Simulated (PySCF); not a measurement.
C$_{5}$H$_{5}$Cl$_{3}$Si: saddle-point search

C$_{5}$H$_{5}$Cl$_{3}$Si, computed with PBE0-D3(BJ)/def2-SVP saddle search from the GFN2-xTB point and Hessian, gas phase (PySCF 2.14.0).

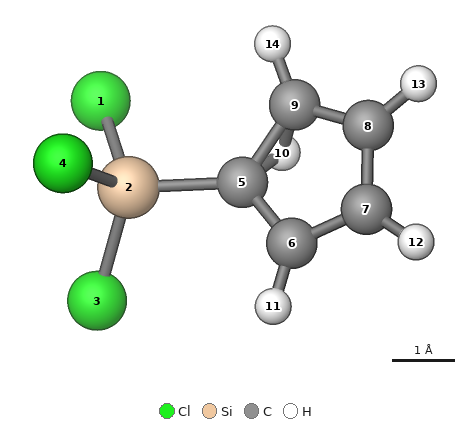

**Figure 1.** The input geometry (ball-and-stick view, seen at a tilt; atoms are numbered from 1 in the order of the input).

### Input file
```
{"job": {"xc": "PBE0", "basis": "def2-SVP", "kind": "refine"}, "charge": 0, "multiplicity": 1}
Cl     2.835579     1.799988     0.529048
Si     2.158273     0.020363    -0.183012
Cl     3.085270    -1.489019     0.791632
Cl     2.591716    -0.103147    -2.150808
C      0.312157    -0.053914     0.112470
C     -0.507828    -1.207206     0.094246
C     -1.831490    -0.833870     0.001086
C     -1.927094     0.555016    -0.071548
C     -0.653654     1.102680     0.005719
H     -0.051401     0.692753     1.072569
H     -0.135719    -2.212083     0.160760
H     -2.666798    -1.509558    -0.013618
H     -2.838202     1.115918    -0.165851
H     -0.370811     2.122079    -0.182694
```

The first line tells a small driver script what to run in PySCF; the rest is the geometry in Å.

Machine: 1 CPU thread, shared host.

Launch command:
```bash
OMP_NUM_THREADS=1 python <driver script> task.json out
```

### What the program printed
```
step      E/eV     max force
  0    -50675.23961   1.3845
  1    -50675.33562   0.1889
  2    -50675.33911   0.1545
  3    -50675.34009   0.0544
  4    -50675.33816   0.1142
  5    -50675.34000   0.0594
  6    -50675.33983   0.0562
  7    -50675.34026   0.0274
  8    -50675.34019   0.0157
  9    -50675.33784   0.0984
 10    -50675.34026   0.0104
```

### Trajectory as extended XYZ (Å, eV, eV/Å), 8 of the 11 frames kept, from step=0 to step=10
```
14
Properties=species:S:1:pos:R:3:forces:R:3 step=0 energy=-50675.23961
Cl    2.8356    1.8000    0.5290    0.1800   0.4060   0.1330
Si    2.1583    0.0204   -0.1830   -1.3230   0.1320   0.3860
Cl    3.0853   -1.4890    0.7916    0.2380  -0.4290   0.2220
Cl    2.5917   -0.1031   -2.1508    0.1470  -0.0420  -0.5850
C     0.3122   -0.0539    0.1125    0.4300   0.3170  -0.5010
C    -0.5078   -1.2072    0.0942    0.4270   0.0710   0.1010
C    -1.8315   -0.8339    0.0011   -0.1000   0.1050  -0.2870
C    -1.9271    0.5550   -0.0715   -0.0500  -0.0910   0.1280
C    -0.6537    1.1027    0.0057    0.4280  -0.4390  -0.5010
H    -0.0514    0.6928    1.0726    0.0960   0.0530   0.6120
H    -0.1357   -2.2121    0.1608    0.2190  -0.5810   0.1460
H    -2.6668   -1.5096   -0.0136   -0.4770  -0.4020   0.0610
H    -2.8382    1.1159   -0.1659   -0.4850   0.3630   0.0300
H    -0.3708    2.1221   -0.1827    0.2710   0.5360   0.0570
14
Properties=species:S:1:pos:R:3:forces:R:3 step=1 energy=-50675.33562
Cl    2.8474    1.8014    0.6009   -0.0840  -0.1140  -0.0340
Si    2.1238    0.0367   -0.1775    0.0910  -0.0820  -0.0890
Cl    3.0485   -1.5547    0.7355   -0.0730   0.1230  -0.0410
Cl    2.6248   -0.0114   -2.1730   -0.0690   0.0170   0.1750
C     0.3067   -0.0548    0.0788    0.0750   0.0980   0.1080
C    -0.5005   -1.2209    0.1125    0.1340  -0.1170  -0.0340
C    -1.8354   -0.8450   -0.0023   -0.0910  -0.0780   0.0260
C    -1.9315    0.5498   -0.0919   -0.0800   0.0730  -0.0650
C    -0.6414    1.0917   -0.0544    0.0930   0.0460   0.0930
H    -0.0542    0.7191    1.0700    0.0080  -0.0360  -0.1660
H    -0.1214   -2.2343    0.2489    0.0040   0.0460   0.0040
H    -2.6836   -1.5309    0.0361    0.0080   0.0110   0.0110
H    -2.8505    1.1301   -0.1614   -0.0120   0.0120   0.0110
H    -0.3327    2.1234   -0.2222   -0.0040   0.0020   0.0000
14
Properties=species:S:1:pos:R:3:forces:R:3 step=3 energy=-50675.34009
Cl    2.8386    1.7736    0.6425   -0.0100   0.0090   0.0020
Si    2.1219    0.0320   -0.1777    0.0340  -0.0410  -0.0110
Cl    3.0358   -1.5726    0.7093   -0.0170   0.0210   0.0010
Cl    2.6177    0.0269   -2.1650   -0.0010   0.0030  -0.0080
C     0.3091   -0.0527    0.0724   -0.0070  -0.0010   0.0010
C    -0.4945   -1.2207    0.1188   -0.0090   0.0240  -0.0010
C    -1.8334   -0.8472    0.0085    0.0140   0.0170  -0.0030
C    -1.9312    0.5485   -0.1015    0.0240  -0.0240   0.0090
C    -0.6393    1.0927   -0.0707   -0.0100  -0.0260  -0.0050
H    -0.0517    0.7294    1.0444   -0.0050   0.0040   0.0210
H    -0.1098   -2.2284    0.2700    0.0040  -0.0080   0.0030
H    -2.6809   -1.5318    0.0656   -0.0010  -0.0010  -0.0030
H    -2.8509    1.1281   -0.1673   -0.0160   0.0080  -0.0030
H    -0.3312    2.1222   -0.2494    0.0010   0.0150  -0.0020
14
Properties=species:S:1:pos:R:3:forces:R:3 step=4 energy=-50675.33816
Cl    2.7832    1.8236    0.5774    0.0190   0.0080   0.0010
Si    2.1214    0.0321   -0.1786    0.0640  -0.0900  -0.0290
Cl    3.0767   -1.5111    0.7767   -0.0620   0.0560  -0.0240
Cl    2.6280   -0.0499   -2.1623   -0.0010   0.0180   0.0110
C     0.3089   -0.0689    0.0639    0.0050   0.0020   0.0270
C    -0.5054   -1.2302    0.0872   -0.0010   0.0350  -0.0130
C    -1.8407   -0.8408   -0.0069   -0.0250  -0.0020   0.0020
C    -1.9260    0.5583   -0.0825    0.0090  -0.0080  -0.0020
C    -0.6289    1.0890   -0.0473   -0.0300  -0.0060  -0.0030
H    -0.0402    0.6931    1.0560   -0.0060   0.0020   0.0180
H    -0.1312   -2.2456    0.2092    0.0100  -0.0140   0.0140
H    -2.6958   -1.5183    0.0386    0.0270   0.0170  -0.0040
H    -2.8406    1.1489   -0.1285    0.0040  -0.0090  -0.0050
H    -0.3094    2.1196   -0.2030   -0.0120  -0.0100   0.0040
14
Properties=species:S:1:pos:R:3:forces:R:3 step=6 energy=-50675.33983
Cl    2.8110    1.8062    0.5883    0.0140   0.0090   0.0020
Si    2.1215    0.0304   -0.1795    0.0330  -0.0380  -0.0250
Cl    3.0523   -1.5350    0.7588   -0.0220   0.0270  -0.0060
Cl    2.6198   -0.0375   -2.1661   -0.0050   0.0130   0.0190
C     0.3096   -0.0568    0.0724    0.0000  -0.0060   0.0070
C    -0.4971   -1.2228    0.0973   -0.0060   0.0130  -0.0060
C    -1.8346   -0.8435   -0.0066   -0.0060  -0.0010   0.0060
C    -1.9285    0.5540   -0.0886    0.0050  -0.0030  -0.0040
C    -0.6351    1.0938   -0.0486   -0.0150  -0.0070   0.0040
H    -0.0488    0.7091    1.0602   -0.0010   0.0010   0.0010
H    -0.1154   -2.2344    0.2279    0.0030  -0.0140   0.0070
H    -2.6845   -1.5267    0.0363    0.0060   0.0040  -0.0010
H    -2.8470    1.1375   -0.1436   -0.0030   0.0010  -0.0010
H    -0.3234    2.1258   -0.2081   -0.0020   0.0010  -0.0010
14
Properties=species:S:1:pos:R:3:forces:R:3 step=7 energy=-50675.34026
Cl    2.8314    1.7797    0.6300    0.0090   0.0100   0.0000
Si    2.1221    0.0298   -0.1787    0.0130  -0.0180  -0.0160
Cl    3.0383   -1.5670    0.7185   -0.0100   0.0170   0.0010
Cl    2.6134    0.0111   -2.1677   -0.0010   0.0040   0.0110
C     0.3099   -0.0519    0.0759   -0.0010  -0.0070   0.0050
C    -0.4936   -1.2198    0.1162   -0.0050   0.0060  -0.0050
C    -1.8321   -0.8463    0.0037    0.0000  -0.0020   0.0050
C    -1.9299    0.5494   -0.0996    0.0020  -0.0020  -0.0040
C    -0.6383    1.0937   -0.0643   -0.0020  -0.0020   0.0060
H    -0.0524    0.7271    1.0520    0.0000  -0.0010  -0.0050
H    -0.1086   -2.2280    0.2636    0.0000  -0.0080   0.0020
H    -2.6796   -1.5315    0.0549   -0.0010   0.0000  -0.0010
H    -2.8500    1.1291   -0.1661   -0.0030   0.0020   0.0010
H    -0.3305    2.1245   -0.2384    0.0000   0.0010  -0.0010
14
Properties=species:S:1:pos:R:3:forces:R:3 step=9 energy=-50675.33784
Cl    2.8036    1.8321    0.5342    0.0340  -0.0100   0.0060
Si    2.1234    0.0298   -0.1771    0.0070  -0.0710  -0.0440
Cl    3.0637   -1.5114    0.7974   -0.0470   0.0830  -0.0240
Cl    2.6062   -0.1050   -2.1658    0.0020   0.0330   0.0470
C     0.3109   -0.0528    0.0789   -0.0060  -0.0330   0.0230
C    -0.4944   -1.2205    0.0802    0.0090   0.0170  -0.0030
C    -1.8320   -0.8412   -0.0246   -0.0010   0.0110   0.0110
C    -1.9279    0.5577   -0.0800   -0.0040  -0.0280  -0.0060
C    -0.6358    1.0990   -0.0237    0.0310  -0.0020   0.0050
H    -0.0528    0.6986    1.0802   -0.0020  -0.0050  -0.0150
H    -0.1123   -2.2350    0.1955   -0.0080   0.0230  -0.0010
H    -2.6800   -1.5273   -0.0017   -0.0050   0.0040   0.0050
H    -2.8467    1.1410   -0.1295   -0.0070   0.0000   0.0010
H    -0.3260    2.1350   -0.1640   -0.0020  -0.0240  -0.0040
14
Properties=species:S:1:pos:R:3:forces:R:3 step=10 energy=-50675.34026
Cl    2.8276    1.7888    0.6148    0.0040   0.0030   0.0000
Si    2.1227    0.0302   -0.1796   -0.0030  -0.0090  -0.0040
Cl    3.0402   -1.5563    0.7334   -0.0030   0.0100   0.0000
Cl    2.6161   -0.0037   -2.1673    0.0010   0.0020   0.0010
C     0.3100   -0.0535    0.0744    0.0000  -0.0030   0.0030
C    -0.4947   -1.2209    0.1095    0.0010   0.0000   0.0000
C    -1.8329   -0.8456    0.0003    0.0010   0.0000   0.0010
C    -1.9297    0.5507   -0.0959   -0.0010  -0.0020   0.0000
C    -0.6376    1.0936   -0.0587    0.0030   0.0000   0.0000
H    -0.0512    0.7209    1.0546    0.0000   0.0000  -0.0010
H    -0.1112   -2.2307    0.2523    0.0000   0.0020   0.0000
H    -2.6810   -1.5303    0.0483   -0.0010  -0.0010   0.0010
H    -2.8493    1.1317   -0.1582   -0.0010   0.0000   0.0000
H    -0.3289    2.1250   -0.2280   -0.0010  -0.0010  -0.0010
```

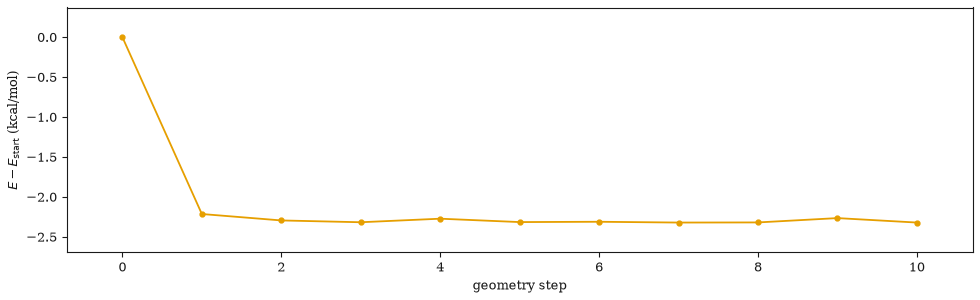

**Figure 2.** Progress of the saddle-point search, step by step (steps are counted from 0).

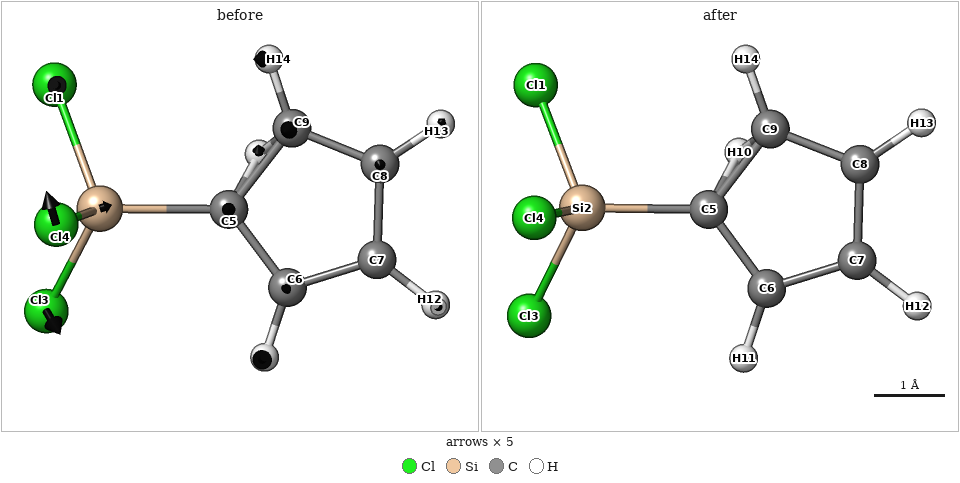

**Figure 3.** Before (left) and after (right) the saddle-point search, at one scale (ball-and-stick view, seen on its broad side). The black arrows give the displacements, magnified 5 times. Over 10 geometry steps the energy falls by 2.32 kcal/mol. Largest force component: 1.3 eV/Å at the start, 0.01 eV/Å at the end. The largest moves after the best rigid fit, 0.10 Å, are those of Cl3 and Cl4. Largest moves by element: Cl 0.10 Å, H 0.10 Å, C 0.07 Å, Si 0.04 Å. Distances before and after: Si2–C5 1.871 → 1.832 Å, C5–H10 1.269 → 1.300 Å, Si2–Cl3 2.022 → 2.048 Å, Cl1–Si2 2.033 → 2.054 Å. Among the angles that change: H10–C9–H14 108.8° → 105.9°, C5–H10–C9 72.3° → 69.7°. (Atoms are counted from 1 in the order of the input.)

### Results in brief

| quantity | value |
| --- | --- |
| outcome | converged |
| total energy | −1862.284421 hartree |
| wall time | 4.1 min |
| peak memory | 0.8 GiB |

Hardware: one thread of Arm Neoverse V2. The machine was shared with other jobs.
